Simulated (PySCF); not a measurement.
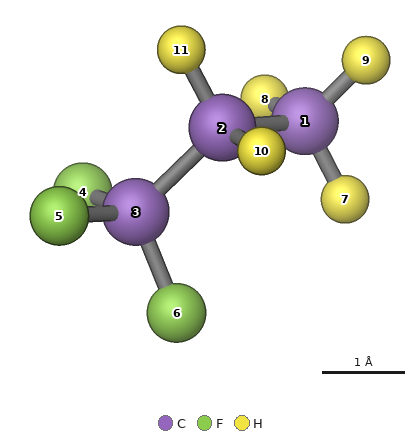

**Figure 1.** The structure as given in the input (ball-and-stick view, seen at a tilt; atoms are numbered from 1 in the order of the input).

# Geometry relaxation of C3H5F3

System: C3H5F3 (1,1,1-trifluoropropane), SMILES CCC(F)(F)F.
Method: PBE0-D3(BJ)/def2-SVP geometry optimisation, gas phase (PySCF 2.14.0).

Input
```
{"job": {"xc": "PBE0", "basis": "def2-SVP", "d3": "d3bj", "grid": 1, "kind": "geom"}, "charge": 0, "multiplicity": 1}
C     -1.271640     0.226364     0.367087
C     -0.045040    -0.644834     0.120001
C      1.203471     0.202997    -0.011338
F      1.109222     1.112485    -0.993086
F      2.289895    -0.539125    -0.286164
F      1.484161     0.882678     1.110977
H     -1.155451     0.797218     1.285387
H     -1.415809     0.920258    -0.457815
H     -2.155364    -0.399032     0.454880
H      0.118171    -1.337957     0.946973
H     -0.150766    -1.215711    -0.803899
```

The first line tells a small driver script what to run in PySCF; the rest is the geometry in Å.

Hardware: 1 CPU thread, shared host.

Launched with:
```bash
OMP_NUM_THREADS=1 python <driver script> task.json out
```

Log
```
step   0  E = -416.14898852  max force = 0.018440
step   1  E = -416.14933362  max force = 0.006615
step   2  E = -416.14972762  max force = 0.002296
step   3  E = -416.14985113  max force = 0.001049
step   4  E = -416.14990509  max force = 0.001430
step   5  E = -416.14997521  max force = 0.002569
step   6  E = -416.15000198  max force = 0.001893
step   7  E = -416.15001091  max force = 0.000777
step   8  E = -416.15001277  max force = 0.000156
optimisation converged
```

Trajectory as extended XYZ (Å, eV, eV/Å), 9 frames, from step=0 to step=8
```
11
Properties=species:S:1:pos:R:3:forces:R:3 step=0 energy=-11323.99077
C    -1.2716    0.2264    0.3671    0.4449  -0.4420  -0.0988
C    -0.0450   -0.6448    0.1200    0.0963   0.9482   0.0480
C     1.2035    0.2030   -0.0113    0.5634  -0.0463  -0.0918
F     1.1092    1.1125   -0.9931   -0.2157  -0.1430   0.0627
F     2.2899   -0.5391   -0.2862   -0.2865  -0.0424   0.0593
F     1.4842    0.8827    1.1110   -0.2491  -0.1327  -0.0266
H    -1.1555    0.7972    1.2854    0.0017   0.2315   0.3409
H    -1.4158    0.9203   -0.4578   -0.0958   0.2722  -0.2818
H    -2.1554   -0.3990    0.4549   -0.4013  -0.1914   0.0512
H     0.1182   -1.3380    0.9470    0.0997  -0.2425   0.1588
H    -0.1508   -1.2157   -0.8039    0.0424  -0.2117  -0.2220
11
Properties=species:S:1:pos:R:3:forces:R:3 step=1 energy=-11324.00016
C    -1.2912    0.1966    0.1563   -0.0233   0.1056  -0.0152
C    -0.0126   -0.5979   -0.0305    0.0307  -0.1917   0.1858
C     1.2232    0.2159    0.2539   -0.3401  -0.0725   0.2031
F     1.3247    1.2796   -0.5468    0.1016   0.0232  -0.0651
F     2.3318   -0.5129    0.1230    0.0920   0.0446  -0.0970
F     1.1923    0.6723    1.5172    0.1530   0.0499  -0.0807
H    -1.2732    0.7346    1.1168   -0.0413  -0.0507  -0.0300
H    -1.4142    0.9395   -0.6455   -0.0175   0.0089   0.0306
H    -2.1703   -0.4629    0.1541    0.0178  -0.0017  -0.0458
H     0.0307   -1.4453    0.6760   -0.0258   0.0441  -0.0964
H     0.0667   -1.0182   -1.0448    0.0529   0.0403   0.0107
11
Properties=species:S:1:pos:R:3:forces:R:3 step=2 energy=-11324.01088
C    -1.3003    0.1953    0.1600    0.0347   0.0170  -0.0200
C    -0.0157   -0.5981   -0.0117    0.0230   0.0207   0.1136
C     1.2244    0.2160    0.2570    0.0034   0.0582   0.0909
F     1.3240    1.2705   -0.5578   -0.0813   0.0865  -0.0819
F     2.3319   -0.5099    0.0941    0.0509  -0.1180  -0.0110
F     1.2441    0.6895    1.5130   -0.0562  -0.0610  -0.0902
H    -1.3106    0.7176    1.1274   -0.0124  -0.0221   0.0238
H    -1.4128    0.9492   -0.6326    0.0199   0.0088   0.0163
H    -2.1745   -0.4692    0.1258    0.0010  -0.0070  -0.0307
H     0.0223   -1.4516    0.6832   -0.0030   0.0143  -0.0035
H     0.0751   -1.0078   -1.0287    0.0200   0.0026  -0.0072
11
Properties=species:S:1:pos:R:3:forces:R:3 step=3 energy=-11324.01424
C    -1.2987    0.1941    0.1649    0.0089  -0.0246  -0.0117
C    -0.0138   -0.5994    0.0008   -0.0248   0.0314  -0.0207
C     1.2229    0.2186    0.2539    0.0121   0.0156   0.0241
F     1.3011    1.2691   -0.5724   -0.0026   0.0150   0.0022
F     2.3297   -0.5096    0.0775    0.0081   0.0149   0.0171
F     1.2545    0.6977    1.5051    0.0022  -0.0233  -0.0540
H    -1.3264    0.7004    1.1402   -0.0045  -0.0162   0.0269
H    -1.3975    0.9596   -0.6179    0.0235   0.0131   0.0117
H    -2.1713   -0.4704    0.1040   -0.0090   0.0014  -0.0214
H     0.0232   -1.4548    0.6913    0.0146   0.0047   0.0351
H     0.0841   -1.0037   -1.0177   -0.0285  -0.0318  -0.0093
11
Properties=species:S:1:pos:R:3:forces:R:3 step=4 energy=-11324.01571
C    -1.2978    0.1895    0.1690   -0.0136  -0.0159   0.0122
C    -0.0128   -0.6018    0.0064   -0.0030   0.0079  -0.0736
C     1.2213    0.2230    0.2490    0.0361   0.0038  -0.0236
F     1.2865    1.2713   -0.5830    0.0130  -0.0218   0.0135
F     2.3325   -0.4994    0.0695   -0.0261   0.0323  -0.0012
F     1.2587    0.7074    1.4957   -0.0035   0.0075   0.0244
H    -1.3359    0.6796    1.1528   -0.0071  -0.0144   0.0093
H    -1.3840    0.9675   -0.6027    0.0121   0.0173   0.0123
H    -2.1710   -0.4722    0.0862   -0.0021   0.0054  -0.0170
H     0.0277   -1.4554    0.6991    0.0233   0.0107   0.0343
H     0.0828   -1.0082   -1.0121   -0.0290  -0.0327   0.0094
11
Properties=species:S:1:pos:R:3:forces:R:3 step=5 energy=-11324.01762
C    -1.2974    0.1779    0.1789   -0.0249  -0.0065   0.0393
C    -0.0089   -0.6059    0.0140    0.0062  -0.0143  -0.0810
C     1.2185    0.2351    0.2372    0.0297  -0.0307  -0.1321
F     1.2613    1.2754   -0.6083    0.0256  -0.0384   0.0471
F     2.3370   -0.4751    0.0518   -0.0413   0.0372   0.0072
F     1.2620    0.7311    1.4766    0.0051   0.0426   0.0864
H    -1.3583    0.6281    1.1809   -0.0055  -0.0086  -0.0133
H    -1.3612    0.9865   -0.5629   -0.0065   0.0133   0.0075
H    -2.1694   -0.4777    0.0474    0.0057   0.0048  -0.0087
H     0.0458   -1.4514    0.7162    0.0157   0.0140   0.0176
H     0.0787   -1.0225   -1.0019   -0.0100  -0.0135   0.0301
11
Properties=species:S:1:pos:R:3:forces:R:3 step=6 energy=-11324.01835
C    -1.2990    0.1704    0.1849   -0.0064  -0.0001   0.0243
C    -0.0064   -0.6062    0.0140    0.0063  -0.0045  -0.0336
C     1.2181    0.2423    0.2283    0.0138  -0.0147  -0.0973
F     1.2563    1.2791   -0.6208    0.0117  -0.0376   0.0270
F     2.3393   -0.4632    0.0457   -0.0265   0.0153  -0.0042
F     1.2613    0.7448    1.4658    0.0003   0.0359   0.0815
H    -1.3705    0.5984    1.1957   -0.0005  -0.0043  -0.0103
H    -1.3579    0.9957   -0.5390   -0.0095   0.0052   0.0023
H    -2.1681   -0.4838    0.0301    0.0049   0.0003  -0.0042
H     0.0585   -1.4453    0.7235    0.0077   0.0073   0.0013
H     0.0764   -1.0308   -0.9983   -0.0016  -0.0029   0.0133
11
Properties=species:S:1:pos:R:3:forces:R:3 step=7 energy=-11324.01859
C    -1.3002    0.1666    0.1883    0.0006   0.0010   0.0063
C    -0.0050   -0.6049    0.0123    0.0007   0.0011   0.0065
C     1.2183    0.2461    0.2239   -0.0005  -0.0025  -0.0399
F     1.2569    1.2805   -0.6265    0.0004  -0.0092   0.0107
F     2.3393   -0.4588    0.0430   -0.0015   0.0008   0.0035
F     1.2602    0.7516    1.4622    0.0009   0.0096   0.0201
H    -1.3748    0.5845    1.2027    0.0002  -0.0010  -0.0016
H    -1.3617    0.9990   -0.5274   -0.0040  -0.0005  -0.0001
H    -2.1665   -0.4891    0.0251    0.0004  -0.0010  -0.0002
H     0.0658   -1.4412    0.7244    0.0001  -0.0019  -0.0052
H     0.0756   -1.0328   -0.9985    0.0027   0.0035  -0.0001
11
Properties=species:S:1:pos:R:3:forces:R:3 step=8 energy=-11324.01864
C    -1.3007    0.1655    0.1897    0.0028  -0.0003  -0.0005
C    -0.0046   -0.6042    0.0113   -0.0004   0.0021   0.0080
C     1.2185    0.2469    0.2226   -0.0019   0.0035  -0.0032
F     1.2577    1.2814   -0.6270   -0.0017  -0.0020  -0.0003
F     2.3394   -0.4579    0.0426    0.0016  -0.0017  -0.0003
F     1.2600    0.7526    1.4616   -0.0005   0.0010   0.0020
H    -1.3746    0.5825    1.2045    0.0008  -0.0005   0.0015
H    -1.3651    0.9985   -0.5252   -0.0008  -0.0011   0.0001
H    -2.1661   -0.4915    0.0271   -0.0002  -0.0012   0.0008
H     0.0675   -1.4411    0.7225    0.0003  -0.0026  -0.0044
H     0.0757   -1.0312   -0.9998   -0.0001   0.0029  -0.0036
```

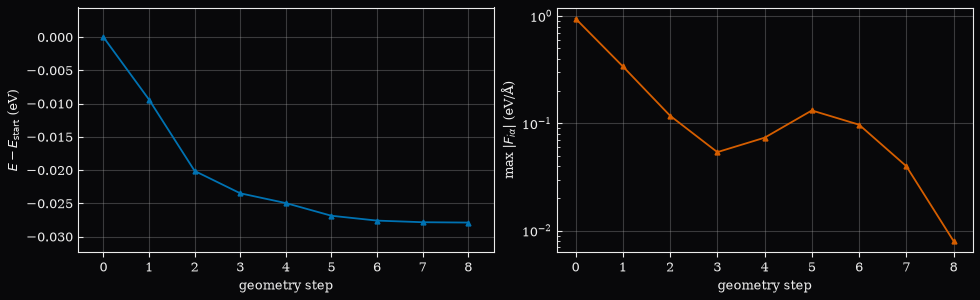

**Figure 2.** Progress of the relaxation, step by step (steps are counted from 0).

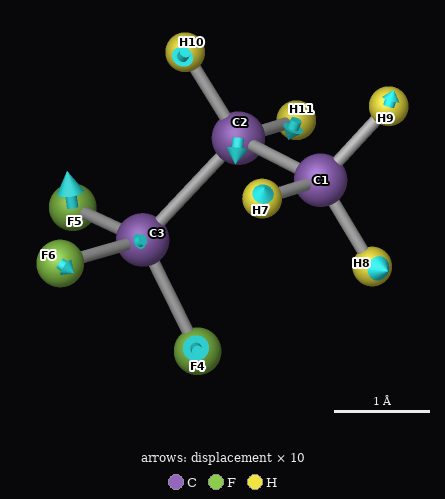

**Figure 3.** The starting structure with the displacements as teal arrows, magnified 10 times (ball-and-stick view, seen at a tilt). The two geometries are laid on each other by the best rigid fit. The largest move after the best rigid fit is that of F5, 0.041 Å. Largest moves by element: F 0.041 Å, H 0.034 Å, C 0.028 Å. Among the contacts that change: C1–H7 1.087 → 1.100 Å, C2–C3 1.515 → 1.505 Å, C1–C2 1.525 → 1.518 Å. Among the angles that change: C1–C2–C3 110.9° → 113.0°. Over 8 geometry steps the energy falls by 0.028 eV. The largest force component goes from 0.95 to 0.008 eV/Å. (Atoms are counted from 1 in the order of the input.)

Results in brief

| quantity | value |
| --- | --- |
| outcome | converged |
| total energy | −416.150013 hartree |
| dipole moment | 2.21 D |
| point group | Cs |
| wall time | 34 s |
| peak memory | 0.45 GiB |

Hardware used: one thread of Arm Neoverse V1. The machine was shared with other jobs.
